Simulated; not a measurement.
## Electronic structure of BH3O···H2O in real space

```xyz
8

B     0.0803   -0.2782   -0.0243
H     0.0617   -0.5119    1.1602
H     1.1097   -0.0633   -0.6334
O    -1.0539   -0.3571   -0.7564
H    -1.8464   -0.6173   -0.2507
O    -0.3329    2.1065    0.9214
H    -1.0466    1.9765    0.2653
H    -0.3732    1.2744    1.4628
```

Not at a stationary point (largest force 0.7 eV/Å).

These are results of RKS LDA/def2-SVP, not measurements.

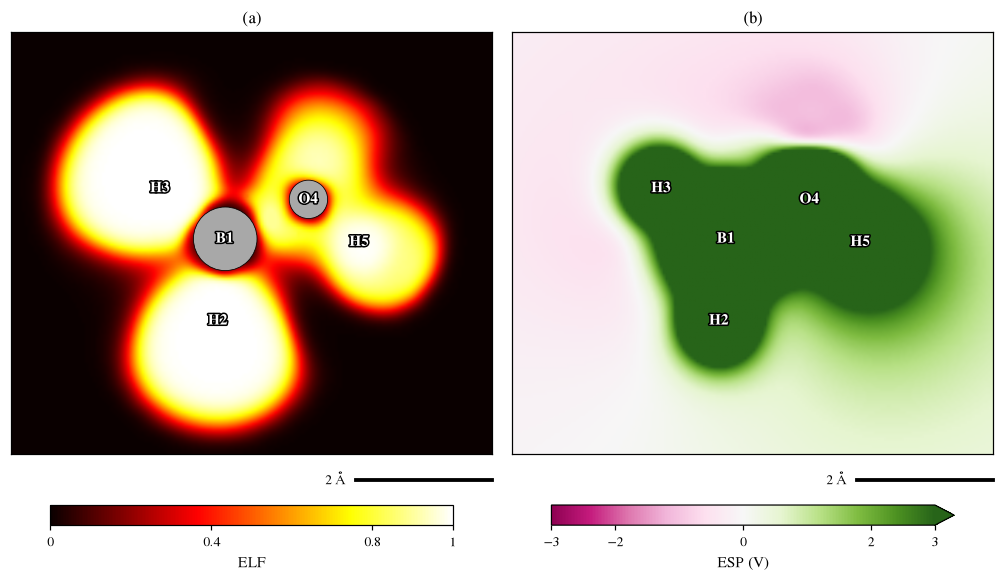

Figure 1. (a) electron localisation function; (b) electrostatic potential on the plane of atoms B1, O4 and H5. Grey discs cover the atomic cores in the ELF map.

### What do the fields say about this system?

The plane passes through B, H and O nuclei. B–O (1.35 Å): the ELF peaks at about 0.90 between the atoms: a polar covalent bond. O–H (0.98 Å): the ELF climbs to about 1 towards the hydrogen, as it does in any bond to H; an ordinary covalent bond to hydrogen. B–H (1.21 Å): the ELF climbs to about 1 towards the hydrogen: a covalent bond by its length. The ELF also peaks beside O4, away from the bonds: lone-pair regions. Outside the dense part of the complex the potential is most negative (−1.1 V) near O4.

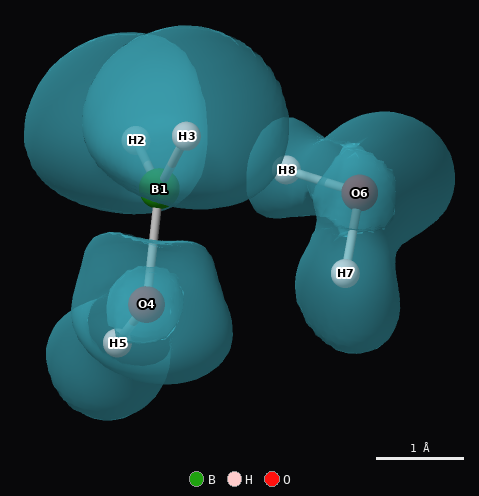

Figure 2. Isosurface of the ELF at 0.75 (cyan), seen at a tilt. Only the valence region is drawn (cores and ρ < 0.01 e/Å³ removed).

### Describe the localisation domains.

The surface consists of two regions around hydrogen nuclei and two joined regions spread over several atoms (H, O), in which their bonds and any lone pairs are merged. Along the contacts the grid gives the following. B1···H8 (2.20 Å): the ELF dips to about 0.10 between them.

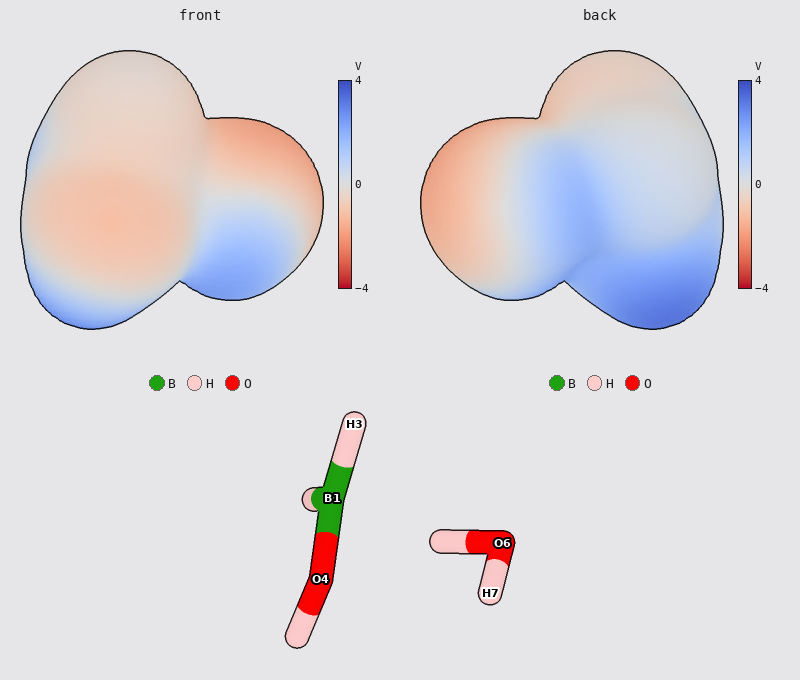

Figure 3. The electrostatic potential painted on the density surface at 0.002 e/bohr³, seen from the front and from behind; red is negative and blue positive. The bare structure is drawn below in the same view.

### Which sites attract a positive test charge, and which a negative one?

A positive charge is drawn to the negative regions and a negative charge to the positive ones. The most negative region (about −1.7 V) lies over O6, the most positive (about +3.1 V) over H5. O6 is a likely acceptor of a hydrogen bond.

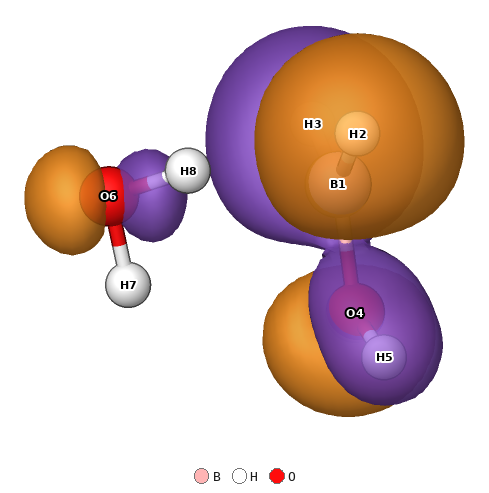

Figure 4. The HOMO−1 at ±0.1 Å⁻³ᐟ² (orange and purple are the two phases), seen at an oblique angle.

### Describe this orbital and give its energy.

Its weight (Hirshfeld) is mainly on B1 (about 30 %), O4 (about 20 %), H2 (about 20 %) and H3 (about 20 %). Its energy is −7.31 eV.

Run time: the LDA/def2-SVP relaxation behind this (8 atoms in its input) took 9.2 s (wall time) on one thread of Arm Neoverse V1, with a peak memory of 0.11 GiB. Command: `dft run input.yaml --threads 1 --pin off --max-ram 2048MiB --backend cpu --events-out ev --progress --plain --runs-dir out`. The host was shared with other jobs. The program was a development build.
